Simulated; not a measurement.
## Molecular dynamics of TaH$_{2}$Cl$_{2}$OF$_{3}$ (part 1 of 4)

System: TaH$_{2}$Cl$_{2}$OF$_{3}$.
Method: RKS PBE0/def2-SVP.

It belongs to a series of runs on one base structure; here: dynamics from the highest image of the converged band. Figures and captions count atoms from 1; the log counts them from 0 in places.

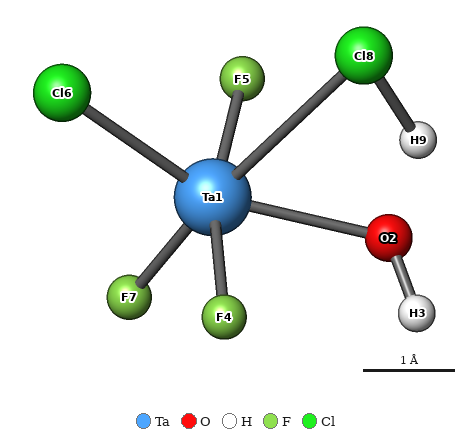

Figure 1. The starting structure (ball-and-stick view, seen at a tilt; atoms are numbered from 1 in the order of the input). Sticks mark near contacts. Bond lengths as drawn: Cl–H 1.41 Å, Cl–Ta 2.30 to 2.75 Å, F–Ta 1.85 to 1.89 Å, H–O 0.97 Å and O–Ta 2.02 Å.

**Summary**

- outcome: finished
- mean temperature over the second half: 762 K
- trajectory: 200 steps, 100 fs
- ensemble: nve
- temperature in the input: 300.0 K
- time step: 0.5 fs
- potential energy (last step): −36801.9475 eV
- mean-field energy (last step): −36801.9475 eV
- largest force (length of the vector) (last step): 5.339 eV/Å
- hardware: 4 threads of Arm Neoverse V1, 24 GiB of memory available, shared host
- wall time: 11 min (CPU time 43 min)
- peak memory: 0.39 GiB

**Remarks**

So short a trajectory is not equilibrated.

**Input**
```yaml
crystal:
  periodic: [false, false, false]
  atoms:
    - { symbol: Ta, position_ang: [-0.003897, 0.124666, -0.105423] }
    - { symbol: O, position_ang: [1.984073, -0.19967, -0.204947] }
    - { symbol: H, position_ang: [2.439374, -0.377024, 0.631051] }
    - { symbol: F, position_ang: [0.379867, 0.399226, 1.724335] }
    - { symbol: F, position_ang: [0.063298, -0.085573, -1.965113] }
    - { symbol: Cl, position_ang: [-1.810451, 1.546647, -0.100285] }
    - { symbol: F, position_ang: [-0.761411, -1.533303, 0.19494] }
    - { symbol: Cl, position_ang: [1.423862, 2.405567, -0.658921] }
    - { symbol: H, position_ang: [2.149186, 1.205163, -0.543737] }
basis:
  gaussian: { orbitals: def2-SVP }
hamiltonian:
  xc: pbe0
md:
  timestep: 0.5
  n_steps: 200
  ensemble: nve
  temperature: 300.0
  initial_velocities: maxwell_boltzmann
  seed: 10623
```

Command:
```bash
dft run input.yaml --threads 4 --pin off --max-ram 5120MiB --backend cpu --events-out ev --progress --plain --runs-dir out
```

**The program's output**
```
Engine: dft, aarch64-unknown-linux-gnu
Functional definition: PBE0
  parameter a = 0.25
  parameter kappa = 0.804
  parameter beta = 0.06672455060314922
  exchange = (1 - a)*pbe_x(kappa = kappa, mu = beta*pi^2/3) + a*exact_x
  correlation = pbe_c(beta = beta)
1356 factors; integrals over basis functions are off by at most 3.6e-4 eV
mean field evaluation 1: about -36792.1315 eV, gradient 7.3e1 eV
mean field evaluation 2: about -36728.6015 eV, gradient 2.1e2 eV
mean field evaluation 4: about -36801.4326 eV, gradient 8.7e0 eV
mean field evaluation 8: about -36801.6525 eV, gradient 5.3e-1 eV
mean field evaluation 16: about -36801.6532 eV, gradient 5.8e-4 eV
mean field -36801.65321574 eV, -1352.4358106221 hartree, gradient 8.1e-5 eV, S^2 0.000000; 0 other end points of the search recorded, 0 dependent functions left out
the calculation of the forces begins
reference -36801.65326543 eV, -1352.4358124481 hartree; 42, 42 occupied and 92, 92 virtual orbitals, 1356 factors
md step     0: t =     0.00 fs  T =   300.0 K  F+E_penalty+E_count = -36801.65321574 eV  E_kin = 0.271446 eV  conserved = -36801.38176975 eV  (30 SCF iters)
these checks for a lower state are left out or cut short: starts, cluster_reference, orbital_swaps, neighbouring_geometries, increment
1356 factors; integrals over basis functions are off by at most 3.6e-4 eV
mean field -36801.65242577 eV, -1352.4357815910 hartree, gradient 2.5e-5 eV, S^2 0.000000; 0 other end points of the search recorded, 0 dependent functions left out
the calculation of the forces begins
reference -36801.65247544 eV, -1352.4357834163 hartree; 42, 42 occupied and 92, 92 virtual orbitals, 1356 factors
md step     1: t =     0.50 fs  T =   299.1 K  F+E_penalty+E_count = -36801.65242577 eV  E_kin = 0.270664 eV  conserved = -36801.38176171 eV  (33 SCF iters)
[... from here on the SCF iterations and repeated set-up lines of each step are left out, up to the last step ...]
md step     2: t =     1.00 fs  T =   296.7 K  F+E_penalty+E_count = -36801.65019330 eV  E_kin = 0.268457 eV  conserved = -36801.38173620 eV  (33 SCF iters)
md step     3: t =     1.50 fs  T =   293.1 K  F+E_penalty+E_count = -36801.64692237 eV  E_kin = 0.265217 eV  conserved = -36801.38170507 eV  (33 SCF iters)
md step     4: t =     2.00 fs  T =   288.9 K  F+E_penalty+E_count = -36801.64310284 eV  E_kin = 0.261421 eV  conserved = -36801.38168226 eV  (33 SCF iters)
md step     5: t =     2.50 fs  T =   284.5 K  F+E_penalty+E_count = -36801.63909686 eV  E_kin = 0.257421 eV  conserved = -36801.38167580 eV  (33 SCF iters)
md step     6: t =     3.00 fs  T =   280.0 K  F+E_penalty+E_count = -36801.63501571 eV  E_kin = 0.253332 eV  conserved = -36801.38168331 eV  (33 SCF iters)
md step     7: t =     3.50 fs  T =   275.3 K  F+E_penalty+E_count = -36801.63075572 eV  E_kin = 0.249062 eV  conserved = -36801.38169408 eV  (33 SCF iters)
md step     8: t =     4.00 fs  T =   270.2 K  F+E_penalty+E_count = -36801.62616027 eV  E_kin = 0.244464 eV  conserved = -36801.38169659 eV  (33 SCF iters)
md step     9: t =     4.50 fs  T =   264.7 K  F+E_penalty+E_count = -36801.62119622 eV  E_kin = 0.239511 eV  conserved = -36801.38168558 eV  (33 SCF iters)
md step    10: t =     5.00 fs  T =   259.0 K  F+E_penalty+E_count = -36801.61603689 eV  E_kin = 0.234372 eV  conserved = -36801.38166451 eV  (33 SCF iters)
md step    11: t =     5.50 fs  T =   253.5 K  F+E_penalty+E_count = -36801.61101094 eV  E_kin = 0.229368 eV  conserved = -36801.38164290 eV  (33 SCF iters)
md step    12: t =     6.00 fs  T =   248.5 K  F+E_penalty+E_count = -36801.60645550 eV  E_kin = 0.224824 eV  conserved = -36801.38163126 eV  (33 SCF iters)
md step    13: t =     6.50 fs  T =   244.2 K  F+E_penalty+E_count = -36801.60255310 eV  E_kin = 0.220917 eV  conserved = -36801.38163588 eV  (33 SCF iters)
md step    14: t =     7.00 fs  T =   240.5 K  F+E_penalty+E_count = -36801.59923180 eV  E_kin = 0.217576 eV  conserved = -36801.38165616 eV  (33 SCF iters)
md step    15: t =     7.50 fs  T =   237.1 K  F+E_penalty+E_count = -36801.59617392 eV  E_kin = 0.214489 eV  conserved = -36801.38168444 eV  (33 SCF iters)
md step    16: t =     8.00 fs  T =   233.4 K  F+E_penalty+E_count = -36801.59293641 eV  E_kin = 0.211228 eV  conserved = -36801.38170855 eV  (33 SCF iters)
md step    17: t =     8.50 fs  T =   229.2 K  F+E_penalty+E_count = -36801.58914176 eV  E_kin = 0.207425 eV  conserved = -36801.38171653 eV  (33 SCF iters)
md step    18: t =     9.00 fs  T =   224.3 K  F+E_penalty+E_count = -36801.58466391 eV  E_kin = 0.202962 eV  conserved = -36801.38170226 eV  (31 SCF iters)
md step    19: t =     9.50 fs  T =   218.9 K  F+E_penalty+E_count = -36801.57972164 eV  E_kin = 0.198052 eV  conserved = -36801.38166945 eV  (33 SCF iters)
md step    20: t =    10.00 fs  T =   213.5 K  F+E_penalty+E_count = -36801.57481940 eV  E_kin = 0.193188 eV  conserved = -36801.38163115 eV  (33 SCF iters)
md step    21: t =    10.50 fs  T =   208.8 K  F+E_penalty+E_count = -36801.57054630 eV  E_kin = 0.188943 eV  conserved = -36801.38160338 eV  (33 SCF iters)
md step    22: t =    11.00 fs  T =   205.3 K  F+E_penalty+E_count = -36801.56732905 eV  E_kin = 0.185732 eV  conserved = -36801.38159674 eV  (33 SCF iters)
md step    23: t =    11.50 fs  T =   203.0 K  F+E_penalty+E_count = -36801.56527118 eV  E_kin = 0.183661 eV  conserved = -36801.38161025 eV  (33 SCF iters)
md step    24: t =    12.00 fs  T =   201.7 K  F+E_penalty+E_count = -36801.56416746 eV  E_kin = 0.182535 eV  conserved = -36801.38163273 eV  (33 SCF iters)
md step    25: t =    12.50 fs  T =   201.2 K  F+E_penalty+E_count = -36801.56367376 eV  E_kin = 0.182024 eV  conserved = -36801.38165020 eV  (33 SCF iters)
md step    26: t =    13.00 fs  T =   201.0 K  F+E_penalty+E_count = -36801.56352122 eV  E_kin = 0.181867 eV  conserved = -36801.38165401 eV  (33 SCF iters)
md step    27: t =    13.50 fs  T =   201.2 K  F+E_penalty+E_count = -36801.56365103 eV  E_kin = 0.182006 eV  conserved = -36801.38164473 eV  (34 SCF iters)
md step    28: t =    14.00 fs  T =   201.8 K  F+E_penalty+E_count = -36801.56420826 eV  E_kin = 0.182578 eV  conserved = -36801.38163055 eV  (33 SCF iters)
md step    29: t =    14.50 fs  T =   203.1 K  F+E_penalty+E_count = -36801.56541632 eV  E_kin = 0.183794 eV  conserved = -36801.38162222 eV  (33 SCF iters)
md step    30: t =    15.00 fs  T =   205.3 K  F+E_penalty+E_count = -36801.56740784 eV  E_kin = 0.185780 eV  conserved = -36801.38162806 eV  (33 SCF iters)
md step    31: t =    15.50 fs  T =   208.3 K  F+E_penalty+E_count = -36801.57009426 eV  E_kin = 0.188444 eV  conserved = -36801.38165020 eV  (33 SCF iters)
md step    32: t =    16.00 fs  T =   211.6 K  F+E_penalty+E_count = -36801.57313212 eV  E_kin = 0.191449 eV  conserved = -36801.38168362 eV  (33 SCF iters)
md step    33: t =    16.50 fs  T =   214.7 K  F+E_penalty+E_count = -36801.57600277 eV  E_kin = 0.194285 eV  conserved = -36801.38171775 eV  (33 SCF iters)
md step    34: t =    17.00 fs  T =   217.1 K  F+E_penalty+E_count = -36801.57817848 eV  E_kin = 0.196438 eV  conserved = -36801.38174070 eV  (33 SCF iters)
md step    35: t =    17.50 fs  T =   218.3 K  F+E_penalty+E_count = -36801.57930977 eV  E_kin = 0.197566 eV  conserved = -36801.38174424 eV  (34 SCF iters)
md step    36: t =    18.00 fs  T =   218.4 K  F+E_penalty+E_count = -36801.57935073 eV  E_kin = 0.197622 eV  conserved = -36801.38172877 eV  (33 SCF iters)
md step    37: t =    18.50 fs  T =   217.6 K  F+E_penalty+E_count = -36801.57855231 eV  E_kin = 0.196849 eV  conserved = -36801.38170357 eV  (31 SCF iters)
md step    38: t =    19.00 fs  T =   216.2 K  F+E_penalty+E_count = -36801.57731636 eV  E_kin = 0.195633 eV  conserved = -36801.38168335 eV  (33 SCF iters)
md step    39: t =    19.50 fs  T =   214.7 K  F+E_penalty+E_count = -36801.57597702 eV  E_kin = 0.194298 eV  conserved = -36801.38167864 eV  (33 SCF iters)
md step    40: t =    20.00 fs  T =   213.2 K  F+E_penalty+E_count = -36801.57463666 eV  E_kin = 0.192947 eV  conserved = -36801.38169000 eV  (33 SCF iters)
md step    41: t =    20.50 fs  T =   211.6 K  F+E_penalty+E_count = -36801.57315231 eV  E_kin = 0.191443 eV  conserved = -36801.38170884 eV  (33 SCF iters)
md step    42: t =    21.00 fs  T =   209.5 K  F+E_penalty+E_count = -36801.57127358 eV  E_kin = 0.189552 eV  conserved = -36801.38172123 eV  (34 SCF iters)
md step    43: t =    21.50 fs  T =   206.8 K  F+E_penalty+E_count = -36801.56884912 eV  E_kin = 0.187131 eV  conserved = -36801.38171800 eV  (34 SCF iters)
md step    44: t =    22.00 fs  T =   203.7 K  F+E_penalty+E_count = -36801.56597249 eV  E_kin = 0.184274 eV  conserved = -36801.38169816 eV  (33 SCF iters)
md step    45: t =    22.50 fs  T =   200.4 K  F+E_penalty+E_count = -36801.56299803 eV  E_kin = 0.181328 eV  conserved = -36801.38166989 eV  (35 SCF iters)
md step    46: t =    23.00 fs  T =   197.6 K  F+E_penalty+E_count = -36801.56042359 eV  E_kin = 0.178780 eV  conserved = -36801.38164386 eV  (35 SCF iters)
md step    47: t =    23.50 fs  T =   195.7 K  F+E_penalty+E_count = -36801.55871388 eV  E_kin = 0.177083 eV  conserved = -36801.38163108 eV  (35 SCF iters)
md step    48: t =    24.00 fs  T =   195.1 K  F+E_penalty+E_count = -36801.55813619 eV  E_kin = 0.176500 eV  conserved = -36801.38163649 eV  (34 SCF iters)
md step    49: t =    24.50 fs  T =   195.6 K  F+E_penalty+E_count = -36801.55868296 eV  E_kin = 0.177025 eV  conserved = -36801.38165781 eV  (35 SCF iters)
md step    50: t =    25.00 fs  T =   197.2 K  F+E_penalty+E_count = -36801.56010699 eV  E_kin = 0.178421 eV  conserved = -36801.38168630 eV  (35 SCF iters)
md step    51: t =    25.50 fs  T =   199.3 K  F+E_penalty+E_count = -36801.56205760 eV  E_kin = 0.180348 eV  conserved = -36801.38170972 eV  (36 SCF iters)
md step    52: t =    26.00 fs  T =   201.7 K  F+E_penalty+E_count = -36801.56426521 eV  E_kin = 0.182547 eV  conserved = -36801.38171799 eV  (36 SCF iters)
md step    53: t =    26.50 fs  T =   204.4 K  F+E_penalty+E_count = -36801.56668999 eV  E_kin = 0.184981 eV  conserved = -36801.38170866 eV  (36 SCF iters)
md step    54: t =    27.00 fs  T =   207.6 K  F+E_penalty+E_count = -36801.56955103 eV  E_kin = 0.187861 eV  conserved = -36801.38168974 eV  (36 SCF iters)
md step    55: t =    27.50 fs  T =   211.7 K  F+E_penalty+E_count = -36801.57319474 eV  E_kin = 0.191517 eV  conserved = -36801.38167741 eV  (32 SCF iters)
md step    56: t =    28.00 fs  T =   216.8 K  F+E_penalty+E_count = -36801.57784338 eV  E_kin = 0.196155 eV  conserved = -36801.38168829 eV  (35 SCF iters)
md step    57: t =    28.50 fs  T =   222.8 K  F+E_penalty+E_count = -36801.58334440 eV  E_kin = 0.201614 eV  conserved = -36801.38173025 eV  (36 SCF iters)
md step    58: t =    29.00 fs  T =   229.1 K  F+E_penalty+E_count = -36801.58906160 eV  E_kin = 0.207265 eV  conserved = -36801.38179637 eV  (36 SCF iters)
md step    59: t =    29.50 fs  T =   234.4 K  F+E_penalty+E_count = -36801.59398742 eV  E_kin = 0.212120 eV  conserved = -36801.38186760 eV  (36 SCF iters)
md step    60: t =    30.00 fs  T =   237.7 K  F+E_penalty+E_count = -36801.59703874 eV  E_kin = 0.215117 eV  conserved = -36801.38192155 eV  (36 SCF iters)
md step    61: t =    30.50 fs  T =   238.1 K  F+E_penalty+E_count = -36801.59740728 eV  E_kin = 0.215467 eV  conserved = -36801.38194072 eV  (36 SCF iters)
md step    62: t =    31.00 fs  T =   235.3 K  F+E_penalty+E_count = -36801.59482475 eV  E_kin = 0.212905 eV  conserved = -36801.38191946 eV  (36 SCF iters)
md step    63: t =    31.50 fs  T =   229.6 K  F+E_penalty+E_count = -36801.58964945 eV  E_kin = 0.207785 eV  conserved = -36801.38186399 eV  (36 SCF iters)
md step    64: t =    32.00 fs  T =   222.1 K  F+E_penalty+E_count = -36801.58276927 eV  E_kin = 0.200981 eV  conserved = -36801.38178843 eV  (35 SCF iters)
md step    65: t =    32.50 fs  T =   214.0 K  F+E_penalty+E_count = -36801.57538244 eV  E_kin = 0.193673 eV  conserved = -36801.38170896 eV  (36 SCF iters)
md step    66: t =    33.00 fs  T =   206.8 K  F+E_penalty+E_count = -36801.56874690 eV  E_kin = 0.187108 eV  conserved = -36801.38163845 eV  (36 SCF iters)
md step    67: t =    33.50 fs  T =   201.6 K  F+E_penalty+E_count = -36801.56398150 eV  E_kin = 0.182398 eV  conserved = -36801.38158339 eV  (36 SCF iters)
md step    68: t =    34.00 fs  T =   199.4 K  F+E_penalty+E_count = -36801.56196520 eV  E_kin = 0.180421 eV  conserved = -36801.38154408 eV  (36 SCF iters)
md step    69: t =    34.50 fs  T =   200.9 K  F+E_penalty+E_count = -36801.56333063 eV  E_kin = 0.181813 eV  conserved = -36801.38151776 eV  (36 SCF iters)
md step    70: t =    35.00 fs  T =   206.7 K  F+E_penalty+E_count = -36801.56850129 eV  E_kin = 0.186997 eV  conserved = -36801.38150431 eV  (36 SCF iters)
md step    71: t =    35.50 fs  T =   216.8 K  F+E_penalty+E_count = -36801.57769181 eV  E_kin = 0.196182 eV  conserved = -36801.38150941 eV  (36 SCF iters)
md step    72: t =    36.00 fs  T =   231.3 K  F+E_penalty+E_count = -36801.59081412 eV  E_kin = 0.209269 eV  conserved = -36801.38154513 eV  (36 SCF iters)
md step    73: t =    36.50 fs  T =   249.4 K  F+E_penalty+E_count = -36801.60729452 eV  E_kin = 0.225671 eV  conserved = -36801.38162314 eV  (32 SCF iters)
md step    74: t =    37.00 fs  T =   269.8 K  F+E_penalty+E_count = -36801.62590601 eV  E_kin = 0.244162 eV  conserved = -36801.38174398 eV  (36 SCF iters)
md step    75: t =    37.50 fs  T =   290.5 K  F+E_penalty+E_count = -36801.64477498 eV  E_kin = 0.262886 eV  conserved = -36801.38188903 eV  (36 SCF iters)
md step    76: t =    38.00 fs  T =   309.1 K  F+E_penalty+E_count = -36801.66167978 eV  E_kin = 0.279658 eV  conserved = -36801.38202194 eV  (36 SCF iters)
md step    77: t =    38.50 fs  T =   323.3 K  F+E_penalty+E_count = -36801.67461761 eV  E_kin = 0.292518 eV  conserved = -36801.38209944 eV  (36 SCF iters)
md step    78: t =    39.00 fs  T =   332.0 K  F+E_penalty+E_count = -36801.68245622 eV  E_kin = 0.300365 eV  conserved = -36801.38209102 eV  (36 SCF iters)
md step    79: t =    39.50 fs  T =   335.3 K  F+E_penalty+E_count = -36801.68538083 eV  E_kin = 0.303384 eV  conserved = -36801.38199655 eV  (36 SCF iters)
md step    80: t =    40.00 fs  T =   334.9 K  F+E_penalty+E_count = -36801.68487849 eV  E_kin = 0.303026 eV  conserved = -36801.38185225 eV  (36 SCF iters)
md step    81: t =    40.50 fs  T =   333.2 K  F+E_penalty+E_count = -36801.68317685 eV  E_kin = 0.301458 eV  conserved = -36801.38171858 eV  (35 SCF iters)
md step    82: t =    41.00 fs  T =   332.3 K  F+E_penalty+E_count = -36801.68232864 eV  E_kin = 0.300678 eV  conserved = -36801.38165087 eV  (35 SCF iters)
md step    83: t =    41.50 fs  T =   333.4 K  F+E_penalty+E_count = -36801.68337436 eV  E_kin = 0.301703 eV  conserved = -36801.38167102 eV  (36 SCF iters)
md step    84: t =    42.00 fs  T =   336.3 K  F+E_penalty+E_count = -36801.68601552 eV  E_kin = 0.304260 eV  conserved = -36801.38175523 eV  (36 SCF iters)
md step    85: t =    42.50 fs  T =   339.4 K  F+E_penalty+E_count = -36801.68896463 eV  E_kin = 0.307113 eV  conserved = -36801.38185125 eV  (36 SCF iters)
md step    86: t =    43.00 fs  T =   341.3 K  F+E_penalty+E_count = -36801.69074161 eV  E_kin = 0.308836 eV  conserved = -36801.38190552 eV  (36 SCF iters)
md step    87: t =    43.50 fs  T =   341.1 K  F+E_penalty+E_count = -36801.69048721 eV  E_kin = 0.308597 eV  conserved = -36801.38189005 eV  (36 SCF iters)
md step    88: t =    44.00 fs  T =   338.8 K  F+E_penalty+E_count = -36801.68840668 eV  E_kin = 0.306596 eV  conserved = -36801.38181029 eV  (36 SCF iters)
md step    89: t =    44.50 fs  T =   336.0 K  F+E_penalty+E_count = -36801.68570023 eV  E_kin = 0.304002 eV  conserved = -36801.38169839 eV  (36 SCF iters)
md step    90: t =    45.00 fs  T =   334.3 K  F+E_penalty+E_count = -36801.68407870 eV  E_kin = 0.302483 eV  conserved = -36801.38159529 eV  (36 SCF iters)
md step    91: t =    45.50 fs  T =   335.5 K  F+E_penalty+E_count = -36801.68513445 eV  E_kin = 0.303602 eV  conserved = -36801.38153201 eV  (32 SCF iters)
md step    92: t =    46.00 fs  T =   340.8 K  F+E_penalty+E_count = -36801.68986321 eV  E_kin = 0.308346 eV  conserved = -36801.38151684 eV  (36 SCF iters)
md step    93: t =    46.50 fs  T =   350.3 K  F+E_penalty+E_count = -36801.69851813 eV  E_kin = 0.316979 eV  conserved = -36801.38153953 eV  (36 SCF iters)
md step    94: t =    47.00 fs  T =   363.8 K  F+E_penalty+E_count = -36801.71075517 eV  E_kin = 0.329171 eV  conserved = -36801.38158402 eV  (36 SCF iters)
md step    95: t =    47.50 fs  T =   380.4 K  F+E_penalty+E_count = -36801.72587693 eV  E_kin = 0.344235 eV  conserved = -36801.38164176 eV  (36 SCF iters)
md step    96: t =    48.00 fs  T =   399.3 K  F+E_penalty+E_count = -36801.74297485 eV  E_kin = 0.361259 eV  conserved = -36801.38171581 eV  (36 SCF iters)
md step    97: t =    48.50 fs  T =   419.0 K  F+E_penalty+E_count = -36801.76090510 eV  E_kin = 0.379091 eV  conserved = -36801.38181363 eV  (36 SCF iters)
md step    98: t =    49.00 fs  T =   437.9 K  F+E_penalty+E_count = -36801.77819935 eV  E_kin = 0.396265 eV  conserved = -36801.38193410 eV  (36 SCF iters)
md step    99: t =    49.50 fs  T =   454.3 K  F+E_penalty+E_count = -36801.79310265 eV  E_kin = 0.411047 eV  conserved = -36801.38205613 eV  (35 SCF iters)
md step   100: t =    50.00 fs  T =   466.1 K  F+E_penalty+E_count = -36801.80390023 eV  E_kin = 0.421761 eV  conserved = -36801.38213884 eV  (36 SCF iters)
md step   101: t =    50.50 fs  T =   472.3 K  F+E_penalty+E_count = -36801.80952532 eV  E_kin = 0.427387 eV  conserved = -36801.38213847 eV  (36 SCF iters)
md step   102: t =    51.00 fs  T =   473.2 K  F+E_penalty+E_count = -36801.81018617 eV  E_kin = 0.428147 eV  conserved = -36801.38203875 eV  (36 SCF iters)
md step   103: t =    51.50 fs  T =   470.5 K  F+E_penalty+E_count = -36801.80756157 eV  E_kin = 0.425685 eV  conserved = -36801.38187616 eV  (36 SCF iters)
```
